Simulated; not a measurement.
```yaml
atoms:
  - { symbol: C, position_ang: [-0.2069, -1.2263, 1.3520] }
  - { symbol: C, position_ang: [0.3217, -0.5492, 0.0994] }
  - { symbol: N, position_ang: [1.6706, -0.9272, -0.1353] }
  - { symbol: F, position_ang: [-0.4274, -1.0077, -0.9543] }
  - { symbol: N, position_ang: [0.0990, 0.8723, 0.0854] }
  - { symbol: Si, position_ang: [-1.0959, 1.7236, -0.8461] }
  - { symbol: H, position_ang: [-0.0427, -2.3016, 1.2950] }
  - { symbol: H, position_ang: [-1.2734, -1.0308, 1.4446] }
  - { symbol: H, position_ang: [0.2949, -0.8339, 2.2380] }
  - { symbol: H, position_ang: [2.1205, -0.3207, -0.7948] }
  - { symbol: H, position_ang: [2.2145, -0.9893, 0.7026] }
  - { symbol: H, position_ang: [0.6439, 1.3776, 0.7546] }
  - { symbol: H, position_ang: [-0.9889, 3.1334, -0.3980] }
  - { symbol: H, position_ang: [-0.8518, 1.6699, -2.3044] }
  - { symbol: H, position_ang: [-2.4750, 1.2447, -0.5949] }
```

The calculation used an electronic-structure code, RHF/def2-SVP.

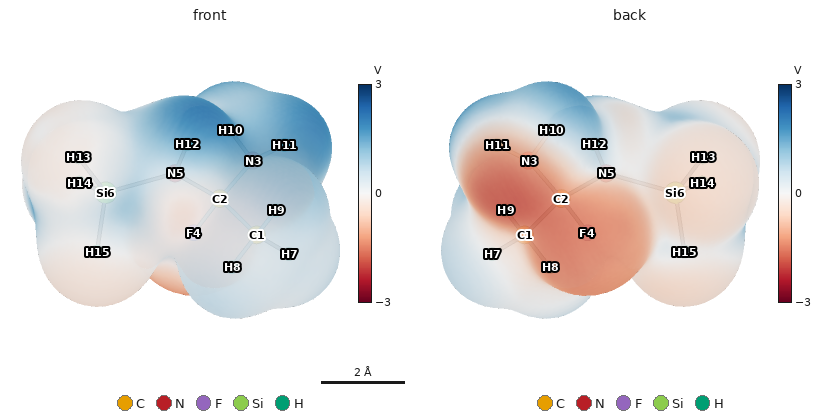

C$_{2}$H$_{9}$FN$_{2}$Si (SMILES CC(N)(F)N[SiH3]). The molecular electrostatic potential painted on the density surface at 0.002 e/bohr³, seen from the front and from behind; the colour scale runs from red (negative) to blue (positive).

> Describe the electrostatic potential map.

The most negative region (about −1.8 V, or −42 kcal/mol for a unit charge) lies over N3, the most positive (about +2.0 V, or +46 kcal/mol for a unit charge) over H11 and H12. N3 is a likely acceptor of a hydrogen bond.

Cost: the run behind this (15 atoms in its input) took 47 s of wall time on 2 threads of Arm Neoverse V2, with a peak memory of 0.35 GiB. Launch command: `dft run input.yaml --threads 2 --pin off --max-ram 3072MiB --backend cpu --events-out ev --progress --plain --runs-dir out`. The host was shared, so the time is rough. The program was a development build.
